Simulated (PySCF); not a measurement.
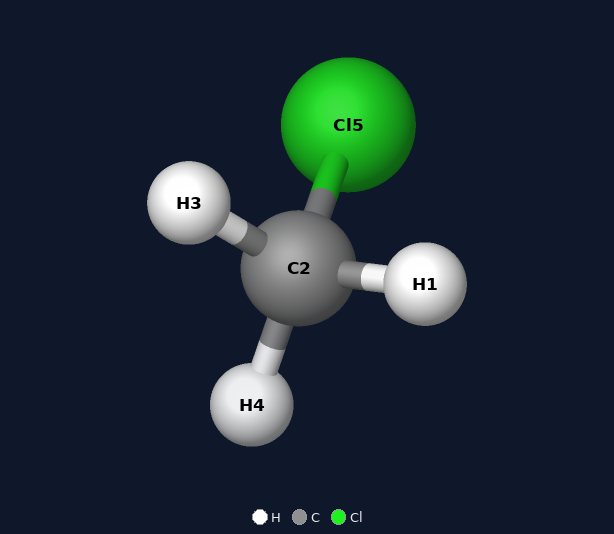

Computed geometry: PBE0-D3(BJ)/def2-SVP optimisation. No frequency run is at hand to confirm it as a minimum. Method: CAM-B3LYP/pcJ-1 indirect spin-spin coupling, non-relativistic, gas phase (PySCF 2.14.0). Isotopes: 13C, 1H.

Give the spin–spin coupling constants of these pairs, with the number of bonds between them: H1/C2, C2/H3, C2/H4, H1/H3, H1/H4, H3/H4.

| pair | bonds apart | J (Hz) |
| --- | --- | --- |
| H1, C2 | 1 | 153.6 |
| C2, H3 | 1 | 153.6 |
| C2, H4 | 1 | 153.6 |
| H1, H3 | 2 | −11.9 |
| H1, H4 | 2 | −11.9 |
| H3, H4 | 2 | −11.9 |

Time and hardware: the CAM-B3LYP/pcJ-1 indirect spin-spin coupling run behind this (5 atoms in its input) took 2.6 s (wall time) on one thread (processor not recorded).
